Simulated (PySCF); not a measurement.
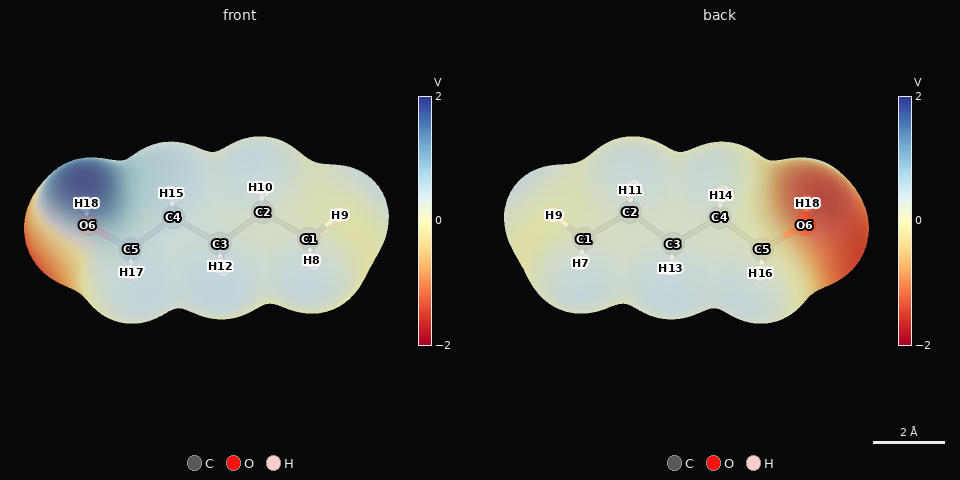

C$_{5}$H$_{12}$O (SMILES CCCCCO). The electrostatic potential painted on the density surface at 0.001 e/bohr³, seen from the front and from behind; red is negative and blue positive.

Geometry: PBE0-D3(BJ)/def2-SVP.

Computed with CAM-B3LYP/def2-SVPD, SCF density, gas phase in PySCF.

```tsv
atom	x (Å)	y (Å)	z (Å)
C	2.7638	0.3085	0.1801
C	1.3745	0.6943	-0.3010
C	0.2850	-0.2578	0.1727
C	-1.1099	0.1244	-0.2969
C	-2.1948	-0.8246	0.1831
O	-3.4703	-0.4953	-0.2965
H	3.0455	-0.6958	-0.1759
H	2.8149	0.2920	1.2808
H	3.5290	1.0142	-0.1772
H	1.1336	1.7168	0.0402
H	1.3609	0.7381	-1.4045
H	0.3011	-0.3069	1.2771
H	0.5202	-1.2810	-0.1737
H	-1.1465	0.1658	-1.3993
H	-1.3472	1.1467	0.0552
H	-1.9816	-1.8440	-0.1797
H	-2.1740	-0.8803	1.2920
H	-3.6775	0.3951	0.0053
```

Where is the surface potential most negative and most positive?

Answer. The most negative region (about −1.5 V) lies over O6, the most positive (about +1.7 V) over H18. O6 is a likely acceptor of a hydrogen bond.

What dipole moment does the calculation give?

Answer. Its dipole moment is 1.86 D.

Run time: the TDDFT CAM-B3LYP/def2-SVPD run behind this (18 atoms in its input) took 49 s of wall time on one thread of Arm Neoverse V1, with a peak memory of 1 GiB. The host was shared, so the time is rough.
